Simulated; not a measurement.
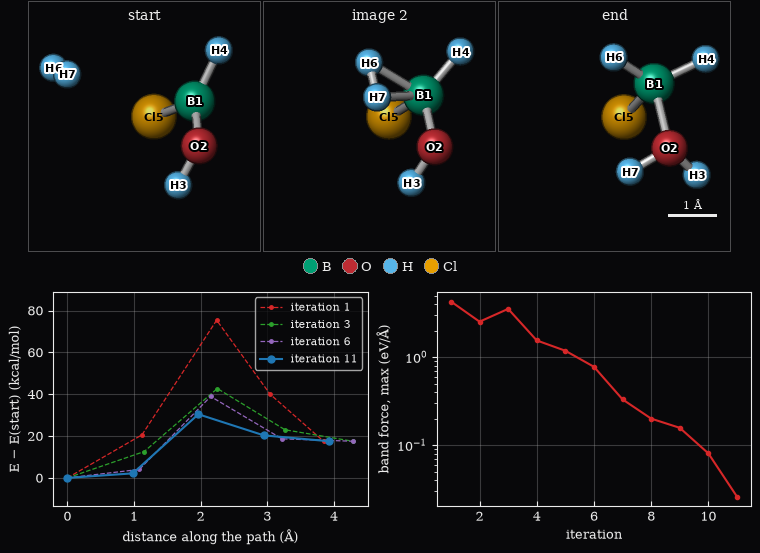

NEB run on BH$_{4}$OCl, made up at the start of BH₂OCl and H2. Images are numbered from 0 (start) to 4 (end). The plot follows the band through its iterations. Style: ball-and-stick. Shown from a free direction.

All numbers below come from RKS r2SCAN/def2-SVP. Set-up: 3 movable images; no climbing image; force threshold 0.05 eV/Å; iteration limit 60; starting path through a guess of the saddle point.

Q: Did the band converge, and can the barrier be trusted?

A: The run is converged, with reservations. The band converged in 11 iterations. The largest component of the band force went from 4.3 to 0.026 eV/Å. No image climbed, so unless symmetry puts the highest image on the saddle point, the true maximum along this path can be higher. So few images resolve the path coarsely. The first iteration put the highest image at 75.4 kcal/mol. The highest point, image 2, lies 30.4 kcal/mol above the start and 12.9 kcal/mol above the end; the end is at +17.5 kcal/mol relative to the start.

Limits of the set-up: the start holds two separate molecules, 3.2 Å apart at their closest, whose relative position is a soft coordinate and is computed without a dispersion correction.

Time and hardware: the r2SCAN/def2-SVP path search behind this (7 atoms in its input) needed 98 s of wall time on one thread of Arm Neoverse V1, with a peak memory of 0.12 GiB. The command was `dft run input.yaml --threads 1 --pin off --max-ram 2048MiB --backend cpu --events-out ev --progress --plain --runs-dir out`. The host was shared, and the program was a development build.
